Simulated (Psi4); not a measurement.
**MP2/def2-QZVPPD (density fitting, core potential, density fitting for correlation, sweep point 7) run of CsBr (SMILES [Br][Cs])**

What is the vertical ionisation energy of CsBr at MP2/def2-QZVPPD (density fitting, core potential, density fitting for correlation, sweep point 7)? 

The results are computed with Psi4 1.11.

### 1 The system as given

The species is CsBr (2 atoms), meant as a singlet with charge 0. As SMILES, `[Br][Cs]`. Geometry: the measured bond length.

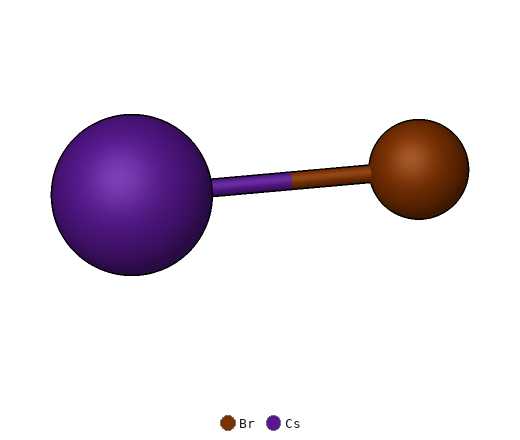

The structure, seen from a chosen angle (bromine brown, caesium purple).

### 2 A single-point energy at MP2/def2-QZVPPD (density fitting, core potential, density fitting for correlation, sweep point 7)

Contents of calc.py:

```python
import psi4

psi4.set_memory(1600000000)
psi4.set_num_threads(1)
psi4.core.set_output_file('run.log', False)

molecule = psi4.geometry("""
0 1
Br     0.000000     0.000000     0.000000
Cs     0.000000     0.000000     3.072251
units angstrom
symmetry c1
""")

options = {'basis': 'def2-QZVPPD', 'puream': True, 'scf_type': 'df', 'num_frozen_docc': 9}
psi4.set_options(options)

energy_value, wavefunction = psi4.energy("mp2", molecule=molecule, return_wfn=True)
print(f'mp2 energy: {energy_value:.10f} Eh')
for k, v in sorted(psi4.core.scalar_variables().items()):
    print(f'{k:45s} {v:18.10f}')
```

On the command line:

```
$ python calc.py
```

run.log:

```text
[...]
    !!!  WARNING: ECP capability is in beta. Please check occupations closely.  !!!
[...]
  Running in c1 symmetry.
[...]
  Nuclear repulsion =   54.256901978728301
[...]
  Multiplicity = 1
[...]
  Nalpha       = 22
  Nbeta        = 22
[...]
    Number of basis functions: 160
[...]
   @DF-RHF iter   1: -2592.04596010913019   -2.15549e+00   1.11753e-02 DIIS/ADIIS
[...]
   @DF-RHF iter  10: -2592.41781623532734   -4.59295e-11   8.47886e-09 DIIS
[...]
    Orbital Energies [Eh]
    ---------------------
    Doubly Occupied:
       1A   -489.887979     2A    -65.028612     3A    -58.383291
       4A    -58.383291     5A    -58.383225     6A     -9.700911
       7A     -7.308462     8A     -7.308368     9A     -7.308368
      10A     -3.050001    11A     -3.050001    12A     -3.049921
      13A     -3.049895    14A     -3.049895    15A     -1.310058
      16A     -0.867002    17A     -0.676733    18A     -0.676733
      19A     -0.669521    20A     -0.314720    21A     -0.311153
      22A     -0.311153
[...]
  @DF-RHF Final Energy: -2592.41781623532734
   => Energetics <=
    Nuclear Repulsion Energy =             54.2569019787283011
    One-Electron Energy =               -3729.1908509865165797
    Two-Electron Energy =                1082.5161327724611056
    Total Energy =                      -2592.4178162353273365
[...]
 Multipole Moments:
 ------------------------------------------------------------------------------------
     Multipole            Electronic (a.u.)      Nuclear  (a.u.)        Total (a.u.)
 ------------------------------------------------------------------------------------
 L = 1.  Multiply by 2.5417464519 to convert [e a0] to [Debye]
 Dipole X            :         -0.0000000            0.0000000           -0.0000000
 Dipole Y            :         -0.0000000            0.0000000           -0.0000000
 Dipole Z            :        112.4852115         -108.0274640            4.4577475
 Magnitude           :                                                    4.4577475
[...]
```

The script printed:

```text
mp2 energy: -2593.1861085699 Eh
CURRENT CORRELATION ENERGY                         -0.7682923345
CURRENT ENERGY                                  -2593.1861085699
CURRENT REFERENCE ENERGY                        -2592.4178162353
CUSTOM SCS-MP2 CORRELATION ENERGY                  -0.7049555361
CUSTOM SCS-MP2 TOTAL ENERGY                     -2593.1227717714
DD SOLVATION ENERGY                                 0.0000000000
HF KINETIC ENERGY                                2578.2004584463
HF POTENTIAL ENERGY                             -5170.6182746816
HF TOTAL ENERGY                                 -2592.4178162353
HF VIRIAL RATIO                                     2.0055144501
MP2 CORRELATION ENERGY                             -0.7682923345
MP2 DOUBLES ENERGY                                 -0.7682923345
MP2 OPPOSITE-SPIN CORRELATION ENERGY               -0.5179131822
MP2 SAME-SPIN CORRELATION ENERGY                   -0.2503791523
MP2 SINGLES ENERGY                                 -0.0000000000
MP2 TOTAL ENERGY                                -2593.1861085699
NUCLEAR REPULSION ENERGY                           54.2569019787
ONE-ELECTRON ENERGY                             -3729.1908509865
PCM POLARIZATION ENERGY                             0.0000000000
PE ENERGY                                           0.0000000000
SCF ITERATION ENERGY                            -2592.4178162353
SCF ITERATIONS                                     10.0000000000
SCF TOTAL ENERGY                                -2592.4178162353
SCS-MP2 CORRELATION ENERGY                         -0.7049555361
SCS-MP2 TOTAL ENERGY                            -2593.1227717714
TWO-ELECTRON ENERGY                              1082.5161327725
```

It took 3.6 s on 1 thread of Intel Xeon Platinum 8488C (Sapphire Rapids), shared host; peak memory 0.37 GiB.

### 3 The doublet cation, same level

Contents of brcs.py:

```python
import psi4

psi4.set_memory(1600000000)
psi4.set_num_threads(1)
psi4.set_output_file('psi4.out', False)

molecule = psi4.geometry("""
1 2
Br     0.000000     0.000000     0.000000
Cs     0.000000     0.000000     3.072251
symmetry c1
""")

psi4.set_options({
    'basis': 'def2-QZVPPD',
    'reference': 'uhf',
    'puream': True,
    'scf_type': 'df',
    'num_frozen_docc': 9,
    'maxiter': 150,
})

e = psi4.energy('mp2')
print(f'mp2 energy: {e:.10f} Eh')
for k, v in sorted(psi4.core.scalar_variables().items()):
    print(f'{k:45s} {v:18.10f}')
```

On the command line:

```
$ python brcs.py
```

psi4.out:

```text
[...]
    !!!  WARNING: ECP capability is in beta. Please check occupations closely.  !!!
[...]
  Running in c1 symmetry.
[...]
  Nuclear repulsion =   54.256901978728301
[...]
  Multiplicity = 2
[...]
  Nalpha       = 22
  Nbeta        = 21
[...]
    Number of basis functions: 160
[...]
   @DF-UHF iter   1: -2591.89420638789034   -2.00374e+00   1.04178e-02 DIIS/ADIIS
[...]
   @DF-UHF iter  12: -2592.15752913628012   -4.63842e-11   7.65085e-09 DIIS
[...]
   @S^2 Observed:                7.598644563E-01
[...]
    Orbital Energies [Eh]
    ---------------------
    Alpha Occupied:
       1A   -490.225746     2A    -65.364636     3A    -58.725136
       4A    -58.717786     5A    -58.717786     6A    -10.039486
       7A     -7.662781     8A     -7.639695     9A     -7.639695
      10A     -3.397245    11A     -3.391747    12A     -3.391747
      13A     -3.375786    14A     -3.375786    15A     -1.497918
      16A     -1.218799    17A     -0.875157    18A     -0.858099
      19A     -0.858099    20A     -0.679530    21A     -0.618386
      22A     -0.618386
    Alpha Virtual:
      23A     -0.118380    24A     -0.080232    25A     -0.080232
[...]
  @DF-UHF Final Energy: -2592.15752913628012
   => Energetics <=
    Nuclear Repulsion Energy =             54.2569019787283011
    One-Electron Energy =               -3715.9946603169464652
    Two-Electron Energy =                1069.5802292019377546
    Total Energy =                      -2592.1575291362805729
  UHF NO Occupations:
  HONO-2 :   20  A 1.9995167
  HONO-1 :   21  A 1.9962162
[...]
 Multipole Moments:
 ------------------------------------------------------------------------------------
     Multipole            Electronic (a.u.)      Nuclear  (a.u.)        Total (a.u.)
 ------------------------------------------------------------------------------------
 L = 1.  Multiply by 2.5417464519 to convert [e a0] to [Debye]
 Dipole X            :         -0.0000008            0.0000000           -0.0000008
 Dipole Y            :          0.0000000            0.0000000            0.0000000
 Dipole Z            :        109.7508010         -108.0274640            1.7233369
 Magnitude           :                                                    1.7233369
[...]
```

The script printed:

```text
mp2 energy: -2592.8811782878 Eh
CURRENT CORRELATION ENERGY                         -0.7236491515
CURRENT ENERGY                                  -2592.8811782878
CURRENT REFERENCE ENERGY                        -2592.1575291363
CUSTOM SCS-MP2 CORRELATION ENERGY                  -0.6641637875
CUSTOM SCS-MP2 TOTAL ENERGY                     -2592.8216929238
DD SOLVATION ENERGY                                 0.0000000000
HF KINETIC ENERGY                                2578.0273899008
HF POTENTIAL ENERGY                             -5170.1849190371
HF TOTAL ENERGY                                 -2592.1575291363
HF VIRIAL RATIO                                     2.0054809888
MP2 CORRELATION ENERGY                             -0.7236491515
MP2 DOUBLES ENERGY                                 -0.7236491515
MP2 OPPOSITE-SPIN CORRELATION ENERGY               -0.4880162350
MP2 SAME-SPIN CORRELATION ENERGY                   -0.2356329165
MP2 SINGLES ENERGY                                 -0.0000000000
MP2 TOTAL ENERGY                                -2592.8811782878
NUCLEAR REPULSION ENERGY                           54.2569019787
ONE-ELECTRON ENERGY                             -3715.9946603169
PCM POLARIZATION ENERGY                             0.0000000000
PE ENERGY                                           0.0000000000
SCF ITERATION ENERGY                            -2592.1575291363
SCF ITERATIONS                                     12.0000000000
SCF TOTAL ENERGY                                -2592.1575291363
SCS-MP2 CORRELATION ENERGY                         -0.6641637875
SCS-MP2 TOTAL ENERGY                            -2592.8216929238
TWO-ELECTRON ENERGY                              1069.5802292019
```

Wall time 4.5 s (1 thread of Intel Xeon Platinum 8488C (Sapphire Rapids), shared host); peak memory 0.37 GiB.

### 4 Summary of results

Level: MP2/def2-QZVPPD (density fitting, core potential, density fitting for correlation, sweep point 7), 9 core orbitals frozen.

| quantity | value |
| --- | --- |
| singlet CsBr: total energy | -2593.18611 Eh |
| singlet CsBr: HOMO energy (Hartree–Fock orbitals) | -8.47 eV |
| singlet CsBr: LUMO energy (Hartree–Fock orbitals) | -0.26 eV |
| singlet CsBr: HOMO–LUMO gap (Hartree–Fock orbitals) | 8.21 eV |
| singlet CsBr: correlation energy (9 core orbitals frozen) | -768.3 mEh |
| doublet cation: total energy | -2592.88118 Eh |
| doublet cation: HOMO energy (Hartree–Fock orbitals) (highest over α and β) | -16.28 eV |
| doublet cation: LUMO energy (Hartree–Fock orbitals) (lowest over α and β) | -5.84 eV |
| doublet cation: correlation energy (9 core orbitals frozen) | -723.6 mEh |
| doublet cation: ⟨S²⟩ of the reference determinant | 0.760 |
| vertical ionisation energy (to the doublet cation) | 8.298 eV |

In words: Removing an electron at fixed nuclei costs 8.30 eV (191 kcal/mol).
